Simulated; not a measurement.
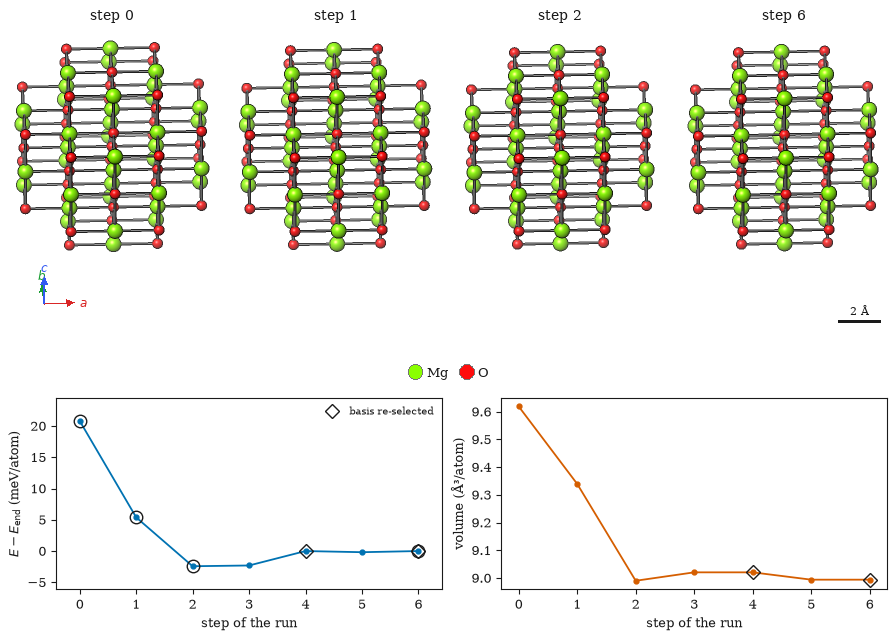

Frames of a relaxation of a crystal of MgO (built on the rocksalt type), marked on the history of the run. The picture is a ball-and-stick view of the conventional cell (4 times the calculation's cell), seen from a free direction. Lengths and directions refer to the drawn axes.

Method: DFT, LDA, plane waves, PAW. (plane-wave cutoff 420 eV; k-point mesh 10 × 10 × 10; occupations fermi dirac; smearing width 0.02 eV; no spin polarisation; cell and atoms relaxed; force threshold 0.005 eV/Å)

### What happens along the run?

After 4 accepted moves (6 points after the start) the energy has fallen by 20.8 meV per atom. All forces vanish by symmetry, so only the cell relaxes. The pressure goes from −10.09 to −0.02 GPa. The SCF was repeated twice at an unchanged geometry on a basis and grid sized afresh for the cell, which shifted the energy by 2.3 meV per atom at most. No atom moves by more than 0.005 Å relative to the cell. Cell: a = b = c 4.253 → 4.159 Å (−2.2 %). Volume −6.5 %. Some distances before and after: Mg–O 2.127 → 2.080 Å. The space group stays Fm-3m (No. 225). Energy changes below include the shifts from bases selected anew. From step 0 to 1: volume −2.9 %, energy −15.4 meV per atom. From step 1 to 2: volume −3.7 %, energy −7.8 meV per atom. From step 2 to 6: energy +2.4 meV per atom.

```
step  E − E(0), meV/atom  pressure, GPa  volume, Å³/atom                      note
   0                0.00         -10.09            9.619                          
   1              -15.41          -5.77            9.339                          
   2              -23.22           0.57            8.990                          
   3              -23.10          -0.03            9.020                          
   4              -20.80          -0.52            9.020  same geometry, new basis
   5              -20.98           0.00            8.994                          
   6              -20.80          -0.02            8.994  same geometry, new basis
```

Timing: the LDA relaxation behind this (2 atoms in its input) took 1.7 s (wall time) on 4 threads of Arm Neoverse V2, with a peak memory of 0.27 GiB. Launch command: `dft run input.yaml --threads 4 --pin off --max-ram 7372MiB --backend cpu --events-out ev --progress --plain --runs-dir out`. The host was shared, so the time is rough. The program was a development build.
